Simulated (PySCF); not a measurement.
**Geometry relaxation, with input and output: C6H18InSb (part 1 of 2)**

C6H18InSb (In(SbMe3)Me3), computed with PBE0-D3(BJ)/def2-SVP geometry optimisation, gas phase (PySCF 2.14.0).

It belongs to a series of runs on one base structure; here: donor: NH3 to SbMe3.

Figures and captions count atoms from 1; PySCF's output counts them from 0.

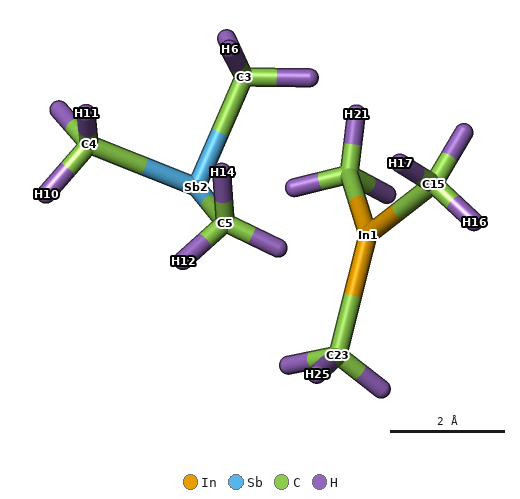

The structure as given in the input (stick view, seen at a tilt; atoms are numbered from 1 in the order of the input). Sticks mark near contacts. Bond lengths as drawn: C–H 1.02 to 1.19 Å, C–In 2.16 to 2.31 Å and C–Sb 2.12 to 2.16 Å.

**Input file**
```
{"job": {"xc": "PBE0", "basis": "def2-SVP", "d3": "d3bj", "grid": 1, "maxiter": 40, "shake": 0.03, "kind": "geom"}, "charge": 0, "multiplicity": 1}
In     0.351260    -0.029160    -1.874550
Sb    -0.997600    -0.051280     1.061930
C      0.410990     1.492480     1.447010
C     -1.661310     0.024350     3.083220
C      0.344280    -1.696030     1.463000
H      1.009550     1.286680     2.374960
H     -0.003780     2.448120     1.590450
H      1.207550     1.582650     0.620130
H     -2.310090     0.958230     3.311470
H     -2.445220    -0.821660     3.284460
H     -0.970100    -0.052700     3.831160
H     -0.199310    -2.522180     1.879880
H      0.780950    -1.933240     0.551840
H      1.031640    -1.375270     2.265910
C      2.467570    -0.149900    -1.440190
H      2.919520    -0.818960    -2.083780
H      2.683270    -0.385290    -0.418730
H      2.943630     0.856530    -1.605070
C     -0.711790     2.000270    -2.203670
H     -0.869020     2.246000    -3.263650
H     -0.204590     2.847400    -1.782460
H     -1.687280     1.932870    -1.812730
C     -0.883950    -1.711660    -2.542520
H     -1.981730    -1.517550    -2.374850
H     -0.609890    -2.657580    -1.867170
H     -0.755960    -1.947200    -3.526090
```

The first line tells a small driver script what to run in PySCF; the rest is the geometry in Å.

Launch command:
```bash
OMP_NUM_THREADS=1 python <driver script> task.json out
```

**What the program printed**
```
step   0  E = -669.31954790  max force = 0.112015
step   1  E = -669.36293995  max force = 0.013162
step   2  E = -669.36608677  max force = 0.006479
step   3  E = -669.36768812  max force = 0.005135
step   4  E = -669.36896924  max force = 0.005461
step   5  E = -669.37143667  max force = 0.010407
step   6  E = -669.37292086  max force = 0.010072
step   7  E = -669.37540591  max force = 0.006581
step   8  E = -669.37603702  max force = 0.004416
step   9  E = -669.37685937  max force = 0.002242
step  10  E = -669.37708468  max force = 0.001402
step  11  E = -669.37720154  max force = 0.001036
step  12  E = -669.37729632  max force = 0.000672
step  13  E = -669.37736324  max force = 0.000761
step  14  E = -669.37744510  max force = 0.000613
step  15  E = -669.37753952  max force = 0.001339
step  16  E = -669.37764817  max force = 0.001442
step  17  E = -669.37774239  max force = 0.001285
step  18  E = -669.37780745  max force = 0.000624
step  19  E = -669.37784452  max force = 0.000751
step  20  E = -669.37787676  max force = 0.000976
step  21  E = -669.37791366  max force = 0.000786
step  22  E = -669.37794946  max force = 0.000430
step  23  E = -669.37798528  max force = 0.000365
step  24  E = -669.37801946  max force = 0.000703
step  25  E = -669.37805025  max force = 0.000811
step  26  E = -669.37807283  max force = 0.000482
step  27  E = -669.37809055  max force = 0.000326
step  28  E = -669.37810408  max force = 0.000357
optimisation converged
```

**Trajectory as extended XYZ (Å, eV, eV/Å), 18 of the 29 frames kept, from step=0 to step=28**
```
26
Properties=species:S:1:pos:R:3:forces:R:3 step=0 energy=-18213.11259
In    0.3513   -0.0292   -1.8745   -1.0249   1.1269  -0.9200
Sb   -0.9976   -0.0513    1.0619   -0.2100  -0.0852   0.2789
C     0.4110    1.4925    1.4470    3.2663  -1.0730  -0.4837
C    -1.6613    0.0244    3.0832   -5.7600   0.0859  -0.8600
C     0.3443   -1.6960    1.4630   -0.6606   1.4373   2.1733
H     1.0095    1.2867    2.3750   -0.4869  -0.1311  -0.4739
H    -0.0038    2.4481    1.5904   -1.0631   1.6289   0.0128
H     1.2075    1.5826    0.6201   -1.1645  -0.0908   0.9008
H    -2.3101    0.9582    3.3115    1.1210  -1.0894  -0.5615
H    -2.4452   -0.8217    3.2845    1.3463   1.1291  -0.4789
H    -0.9701   -0.0527    3.8312    2.7004  -0.2224   2.0828
H    -0.1993   -2.5222    1.8799   -0.6590  -0.8040   0.0364
H     0.7810   -1.9332    0.5518    1.4199  -0.8145  -1.8136
H     1.0316   -1.3753    2.2659    0.2526  -0.0056  -0.4888
C     2.4676   -0.1499   -1.4402   -0.8687   3.0173   0.7220
H     2.9195   -0.8190   -2.0838    1.2047  -1.9333  -1.5880
H     2.6833   -0.3853   -0.4187    0.1481  -0.5187   1.0066
H     2.9436    0.8565   -1.6051   -0.4392  -0.6081  -0.0168
C    -0.7118    2.0003   -2.2037    1.4768  -1.1895  -0.9902
H    -0.8690    2.2460   -3.2637    0.2606  -0.2652  -0.2803
H    -0.2046    2.8474   -1.7825    0.5222   0.6472   0.5879
H    -1.6873    1.9329   -1.8127   -1.6279  -0.1959   0.9598
C    -0.8840   -1.7117   -2.5425   -0.7073  -0.9456   5.0630
H    -1.9817   -1.5175   -2.3748    0.8701   0.0078  -0.0450
H    -0.6099   -2.6576   -1.8672   -0.5494   1.7538  -1.4923
H    -0.7560   -1.9472   -3.5261    0.6323  -0.8619  -3.3312
26
Properties=species:S:1:pos:R:3:forces:R:3 step=2 energy=-18214.37898
In    0.2922    0.0129   -1.9858   -0.3331   0.2456  -0.3180
Sb   -0.9841   -0.0437    1.1487    0.3203  -0.0290   0.0493
C     0.4640    1.5207    1.5349    0.0250   0.1624   0.0917
C    -1.7656    0.0068    3.1595   -0.1547  -0.0146   0.1805
C     0.3753   -1.6827    1.5807   -0.0901  -0.0170   0.0077
H     1.0134    1.2978    2.4610   -0.0308   0.0005   0.0314
H    -0.0513    2.4900    1.6420    0.0262  -0.1111  -0.0209
H     1.1858    1.6038    0.7123    0.0021  -0.0172  -0.0896
H    -2.3280    0.9360    3.3182    0.0347   0.1019   0.0012
H    -2.4640   -0.8264    3.3095    0.0060  -0.1086   0.0005
H    -0.9477   -0.0626    3.8979   -0.0735   0.0219  -0.1728
H    -0.2162   -2.5316    1.9584    0.0569   0.0037  -0.0682
H     0.9168   -1.9924    0.6736   -0.0210   0.0088   0.0896
H     1.0872   -1.3687    2.3567    0.0464  -0.0188  -0.0110
C     2.4172   -0.1108   -1.5232   -0.0020  -0.0407   0.0569
H     2.9046   -0.8557   -2.1761   -0.0498   0.0579   0.0998
H     2.6061   -0.3919   -0.4741   -0.0222  -0.0358  -0.0605
H     2.8807    0.8709   -1.6969    0.0380   0.0148  -0.0085
C    -0.6759    1.9704   -2.2679    0.0343  -0.1147   0.0778
H    -0.7847    2.1768   -3.3458    0.0244  -0.0212   0.0084
H    -0.1198    2.8059   -1.8142   -0.0117  -0.0628   0.0024
H    -1.6892    1.9353   -1.8323    0.0951   0.0166  -0.0369
C    -0.9021   -1.7092   -2.5874    0.0851  -0.0581  -0.0100
H    -1.9672   -1.4926   -2.4281   -0.0429   0.0413  -0.0526
H    -0.6453   -2.5988   -1.9975    0.0486  -0.0994   0.0284
H    -0.7438   -1.9545   -3.6539   -0.0111   0.0736   0.1235
26
Properties=species:S:1:pos:R:3:forces:R:3 step=3 energy=-18214.42255
In    0.2549    0.0279   -2.0425   -0.2090   0.0394  -0.0726
Sb   -0.9367   -0.0436    1.1664    0.2641  -0.0362  -0.0225
C     0.4962    1.5251    1.5901   -0.1295   0.0531  -0.0285
C    -1.7875   -0.0025    3.1576    0.0678   0.0463  -0.0591
C     0.4081   -1.6762    1.6348    0.0635  -0.1072  -0.0518
H     1.0187    1.3006    2.5301    0.0455   0.0366   0.0068
H    -0.0466    2.4785    1.6824    0.0675  -0.0150   0.0114
H     1.2174    1.6097    0.7651    0.0239  -0.0073   0.0318
H    -2.3324    0.9416    3.2974   -0.0432  -0.0450   0.0467
H    -2.4701   -0.8530    3.2887   -0.0250   0.0284   0.0380
H    -0.9585   -0.0660    3.8809   -0.1100  -0.0036  -0.0315
H    -0.1877   -2.5328    1.9841    0.0376   0.0046   0.0211
H     0.9787   -1.9920    0.7479   -0.0578   0.0555   0.0144
H     1.1145   -1.3695    2.4197   -0.0426  -0.0205   0.0425
C     2.3747   -0.1027   -1.5532   -0.0069  -0.1091   0.0273
H     2.8642   -0.8625   -2.1856   -0.0363   0.0644   0.0240
H     2.5395   -0.3966   -0.5043   -0.0146   0.0354  -0.0048
H     2.8583    0.8700   -1.7239    0.0365  -0.0011   0.0258
C    -0.6779    1.9815   -2.3098   -0.0067  -0.0116   0.0450
H    -0.7752    2.1859   -3.3879   -0.0125   0.0440  -0.0140
H    -0.1035    2.8003   -1.8514    0.0256  -0.0246  -0.0138
H    -1.6890    1.9744   -1.8728    0.0248  -0.0089  -0.0446
C    -0.9169   -1.7204   -2.6017    0.0822  -0.0677  -0.0645
H    -1.9849   -1.5017   -2.4568   -0.0031  -0.0408  -0.0038
H    -0.6470   -2.6142   -2.0162   -0.0200   0.0672  -0.0157
H    -0.7525   -1.9560   -3.6690   -0.0219   0.0237   0.0923
26
Properties=species:S:1:pos:R:3:forces:R:3 step=5 energy=-18214.52455
In    0.0448    0.0863   -2.2001   -0.1139  -0.0908   0.5352
Sb   -0.6004   -0.0512    1.1265    0.0887   0.0486   0.1196
C     0.7416    1.5165    1.7941   -0.1289  -0.1823  -0.1814
C    -1.8303   -0.0178    2.9257    0.2112   0.0348  -0.3910
C     0.6313   -1.6865    1.8186    0.1330  -0.1192  -0.0716
H     1.1449    1.2836    2.7891    0.0438  -0.0070  -0.0198
H     0.1829    2.4577    1.8304   -0.0202   0.1598   0.0114
H     1.5474    1.6055    1.0513    0.0523   0.0367   0.1109
H    -2.3893    0.9257    2.9848   -0.1176  -0.0896  -0.0048
H    -2.4958   -0.8911    2.9441   -0.0969   0.0955   0.0055
H    -1.1187   -0.0757    3.7518    0.0552  -0.0181   0.2956
H     0.0106   -2.5607    2.0560   -0.0879   0.0038   0.0497
H     1.3260   -1.9824    1.0226    0.0628   0.0032  -0.0744
H     1.2199   -1.3991    2.7027   -0.1060   0.0418   0.0192
C     2.1287   -0.0879   -1.5590    0.0046  -0.0005  -0.0046
H     2.6324   -0.8830   -2.1225    0.0819  -0.0752  -0.1311
H     2.1703   -0.3924   -0.5023    0.0272   0.0580   0.0591
H     2.6998    0.8449   -1.6769   -0.0308   0.0061   0.0223
C    -0.7897    2.0719   -2.4628    0.0975   0.0069  -0.2375
H    -0.8580    2.3150   -3.5355   -0.0137   0.0386   0.0102
H    -0.1400    2.8179   -1.9860    0.0312   0.0491   0.0314
H    -1.7958    2.1518   -2.0362   -0.1327  -0.0356   0.0590
C    -1.0121   -1.7692   -2.6079   -0.0631   0.1461  -0.2087
H    -2.0970   -1.6394   -2.4774    0.0297  -0.0600   0.0909
H    -0.6514   -2.6109   -1.9985   -0.0156   0.0778   0.0592
H    -0.8438   -2.0237   -3.6627    0.0080  -0.1285  -0.1543
26
Properties=species:S:1:pos:R:3:forces:R:3 step=7 energy=-18214.63256
In   -0.0513    0.0835   -2.0564    0.0282   0.0173   0.1484
Sb   -0.3811   -0.0646    1.0564    0.1265   0.0255   0.0613
C     0.9144    1.4810    1.8224    0.1557   0.0631   0.1162
C    -1.8298    0.0324    2.6482   -0.3384  -0.0546   0.0478
C     0.7183   -1.7543    1.8473   -0.1386   0.1181  -0.0054
H     1.2263    1.2362    2.8491   -0.0754  -0.0086   0.0047
H     0.4029    2.4557    1.8258   -0.0480  -0.0819  -0.0412
H     1.8173    1.5658    1.2017   -0.0391  -0.0367  -0.0884
H    -2.4249    0.9535    2.5676    0.1120   0.0900   0.0020
H    -2.5385   -0.8031    2.5479    0.0741  -0.0761   0.0082
H    -1.3572   -0.0155    3.6417    0.0647   0.0240  -0.1067
H     0.0230   -2.5887    2.0191    0.0187  -0.0042  -0.0606
H     1.4940   -2.0624    1.1334    0.0156  -0.0086   0.0428
H     1.1701   -1.4617    2.8047    0.0704  -0.0303   0.0025
C     2.0999   -0.0529   -1.5787   -0.0026   0.0381  -0.0866
H     2.5949   -0.7935   -2.2271   -0.0118   0.0014   0.0331
H     2.2595   -0.3666   -0.5353    0.0367  -0.0830  -0.0033
H     2.6136    0.9129   -1.7047   -0.0550   0.0176  -0.0417
C    -0.8990    2.0739   -2.3297   -0.0291   0.0090  -0.0225
H    -0.9949    2.3448   -3.3934    0.0245  -0.0481   0.0042
H    -0.2504    2.8211   -1.8468   -0.0516   0.0128   0.0100
H    -1.9041    2.1242   -1.8816    0.0402   0.0327  -0.0048
C    -1.0811   -1.7716   -2.5513    0.0066  -0.0223  -0.0263
H    -2.1595   -1.7207   -2.3427   -0.0205   0.0636  -0.0161
H    -0.6534   -2.5766   -1.9372    0.0224  -0.0913  -0.0069
H    -0.9503   -2.0469   -3.6105    0.0140   0.0328   0.0293
26
Properties=species:S:1:pos:R:3:forces:R:3 step=8 energy=-18214.64974
In   -0.0626    0.0841   -2.0344    0.0246   0.0034   0.1162
Sb   -0.3454   -0.0655    1.0558    0.0555   0.0089   0.0435
C     0.9417    1.4687    1.8471    0.0850   0.0881   0.0770
C    -1.8429    0.0403    2.6019   -0.2271  -0.0371   0.0509
C     0.7295   -1.7515    1.8740   -0.0991   0.0477  -0.0066
H     1.2263    1.2248    2.8813   -0.0462  -0.0005   0.0004
H     0.4276    2.4416    1.8322   -0.0109  -0.0549  -0.0259
H     1.8528    1.5445    1.2375   -0.0206  -0.0222  -0.0525
H    -2.4253    0.9674    2.5014    0.0820   0.0582   0.0052
H    -2.5472   -0.7971    2.4889    0.0570  -0.0485   0.0048
H    -1.3881   -0.0031    3.6037    0.0339   0.0197  -0.0838
H     0.0287   -2.5857    2.0227    0.0291  -0.0125  -0.0421
H     1.5243   -2.0610    1.1816    0.0020  -0.0030   0.0300
H     1.1612   -1.4650    2.8428    0.0368  -0.0222   0.0011
C     2.0964   -0.0509   -1.6027    0.0224   0.0031  -0.0745
H     2.5797   -0.7831   -2.2700   -0.0149   0.0202   0.0243
H     2.2870   -0.3778   -0.5675    0.0216  -0.0470  -0.0245
H     2.5971    0.9204   -1.7352   -0.0243   0.0138  -0.0220
C    -0.9145    2.0748   -2.3091   -0.0282  -0.0062   0.0111
H    -1.0110    2.3385   -3.3741    0.0195  -0.0363  -0.0044
H    -0.2685    2.8264   -1.8295   -0.0359   0.0067  -0.0002
H    -1.9187    2.1284   -1.8592    0.0329   0.0214  -0.0158
C    -1.0876   -1.7718   -2.5425    0.0133  -0.0347  -0.0090
H    -2.1652   -1.7217   -2.3280   -0.0148   0.0392  -0.0179
H    -0.6552   -2.5869   -1.9426   -0.0005  -0.0457  -0.0209
H    -0.9615   -2.0327   -3.6062    0.0069   0.0404   0.0357
26
Properties=species:S:1:pos:R:3:forces:R:3 step=10 energy=-18214.67824
In   -0.0615    0.0672   -1.9365    0.0560  -0.0307  -0.0602
Sb   -0.2695   -0.0683    1.0854    0.0093   0.0091   0.0391
C     0.9967    1.4577    1.9247   -0.0721   0.0058  -0.0443
C    -1.8833    0.0748    2.5068    0.0527   0.0252   0.0314
C     0.7253   -1.7643    1.9592    0.0024  -0.0461   0.0109
H     1.2078    1.2384    2.9804    0.0186   0.0043   0.0027
H     0.4886    2.4287    1.8425    0.0236   0.0165   0.0015
H     1.9322    1.4956    1.3497    0.0195   0.0037   0.0251
H    -2.4222    1.0195    2.3499   -0.0207  -0.0095   0.0048
H    -2.5773   -0.7644    2.3628   -0.0132   0.0024  -0.0026
H    -1.4773    0.0483    3.5283   -0.0228  -0.0026  -0.0006
H     0.0177   -2.6025    2.0281    0.0108  -0.0119  -0.0057
H     1.5699   -2.0652    1.3242    0.0025   0.0116  -0.0074
H     1.0944   -1.5115    2.9634   -0.0238  -0.0004   0.0019
C     2.1275   -0.0467   -1.7213    0.0141   0.0104  -0.0326
H     2.5452   -0.7309   -2.4769   -0.0099   0.0161  -0.0137
H     2.4528   -0.4224   -0.7371   -0.0236   0.0084   0.0003
H     2.5760    0.9477   -1.8704    0.0285  -0.0113   0.0191
C    -0.9435    2.0452   -2.2258   -0.0260  -0.0069   0.0415
H    -1.0390    2.2682   -3.3000    0.0061   0.0015  -0.0105
H    -0.3175    2.8271   -1.7693    0.0097  -0.0022  -0.0106
H    -1.9488    2.1017   -1.7810   -0.0082  -0.0015  -0.0214
C    -1.0990   -1.7620   -2.5232   -0.0248  -0.0049   0.0659
H    -2.1742   -1.7041   -2.2963   -0.0018  -0.0143  -0.0190
H    -0.6750   -2.6293   -1.9935   -0.0118  -0.0007  -0.0107
H    -0.9873   -1.9426   -3.6040    0.0050   0.0283  -0.0047
26
Properties=species:S:1:pos:R:3:forces:R:3 step=12 energy=-18214.68400
In   -0.0525    0.0600   -1.9400    0.0203  -0.0019  -0.0073
Sb   -0.2556   -0.0646    1.1091   -0.0305   0.0089   0.0076
C     1.0011    1.4674    1.9512    0.0346  -0.0095   0.0042
C    -1.8808    0.0881    2.5197    0.0038  -0.0041  -0.0247
C     0.7250   -1.7706    1.9870    0.0023   0.0137  -0.0072
H     1.1999    1.2608    3.0124   -0.0121   0.0008  -0.0002
H     0.5055    2.4432    1.8521   -0.0077  -0.0013  -0.0091
H     1.9500    1.4959    1.3972   -0.0020  -0.0022   0.0005
H    -2.4217    1.0303    2.3540    0.0022   0.0022   0.0015
H    -2.5753   -0.7500    2.3681    0.0014   0.0012   0.0066
H    -1.4908    0.0631    3.5467    0.0054  -0.0019   0.0113
H     0.0245   -2.6166    2.0236   -0.0040   0.0023  -0.0141
H     1.5863   -2.0515    1.3653    0.0115   0.0026   0.0126
H     1.0653   -1.5314    3.0043   -0.0058  -0.0027   0.0045
C     2.1374   -0.0535   -1.7577   -0.0020   0.0221  -0.0108
H     2.5383   -0.7258   -2.5321    0.0108  -0.0056  -0.0029
H     2.4639   -0.4492   -0.7824   -0.0002  -0.0220   0.0012
H     2.5977    0.9376   -1.8901   -0.0069   0.0006   0.0075
C    -0.9484    2.0299   -2.2403   -0.0050  -0.0012  -0.0115
H    -1.0341    2.2397   -3.3187    0.0063  -0.0012   0.0029
H    -0.3276    2.8202   -1.7915   -0.0071   0.0035   0.0078
H    -1.9595    2.0866   -1.8094   -0.0018  -0.0014   0.0031
C    -1.1101   -1.7573   -2.5259   -0.0216   0.0076   0.0322
H    -2.1865   -1.6951   -2.3065    0.0005   0.0052   0.0042
H    -0.6973   -2.6406   -2.0155    0.0027  -0.0048  -0.0065
H    -0.9963   -1.9107   -3.6107    0.0052  -0.0112  -0.0133
26
Properties=species:S:1:pos:R:3:forces:R:3 step=13 energy=-18214.68582
In   -0.0471    0.0546   -1.9336    0.0087   0.0010  -0.0078
Sb   -0.2405   -0.0607    1.1168   -0.0233   0.0128  -0.0100
C     1.0119    1.4695    1.9680    0.0391  -0.0059   0.0096
C    -1.8805    0.1001    2.5077   -0.0040  -0.0066  -0.0101
C     0.7257   -1.7687    2.0054    0.0066   0.0134  -0.0100
H     1.1912    1.2713    3.0343   -0.0163   0.0003   0.0002
H     0.5245    2.4476    1.8514   -0.0068  -0.0030  -0.0064
H     1.9711    1.4881    1.4316   -0.0044  -0.0049  -0.0058
H    -2.4181    1.0424    2.3330    0.0031   0.0044  -0.0006
H    -2.5750   -0.7371    2.3512    0.0001  -0.0012   0.0032
H    -1.5034    0.0773    3.5397    0.0075  -0.0004   0.0064
H     0.0295   -2.6191    2.0122   -0.0017   0.0009  -0.0100
H     1.6057   -2.0374    1.4046    0.0081   0.0018   0.0145
H     1.0364   -1.5389    3.0342   -0.0069  -0.0023   0.0055
C     2.1444   -0.0605   -1.7836   -0.0067   0.0075   0.0034
H     2.5334   -0.7201   -2.5749    0.0097  -0.0020  -0.0003
H     2.4798   -0.4759   -0.8194    0.0031  -0.0187  -0.0039
H     2.6066    0.9313   -1.9032   -0.0111   0.0041   0.0064
C    -0.9545    2.0189   -2.2388    0.0050   0.0021  -0.0197
H    -1.0353    2.2210   -3.3193    0.0028   0.0037   0.0055
H    -0.3412    2.8165   -1.7927   -0.0084   0.0019   0.0098
H    -1.9686    2.0721   -1.8146    0.0004  -0.0054   0.0061
C    -1.1198   -1.7551   -2.5178   -0.0119   0.0133   0.0011
H    -2.1954   -1.6870   -2.2964    0.0012   0.0073   0.0100
H    -0.7127   -2.6482   -2.0208    0.0086  -0.0061   0.0051
H    -1.0096   -1.8960   -3.6052   -0.0026  -0.0181  -0.0024
```

Timing: the PBE0-D3(BJ)/def2-SVP geometry optimisation behind this (26 atoms in its input) took 20 min on one thread of Arm Neoverse V2, with a peak memory of 1.2 GiB. The host was shared with other jobs, which can slow a run.
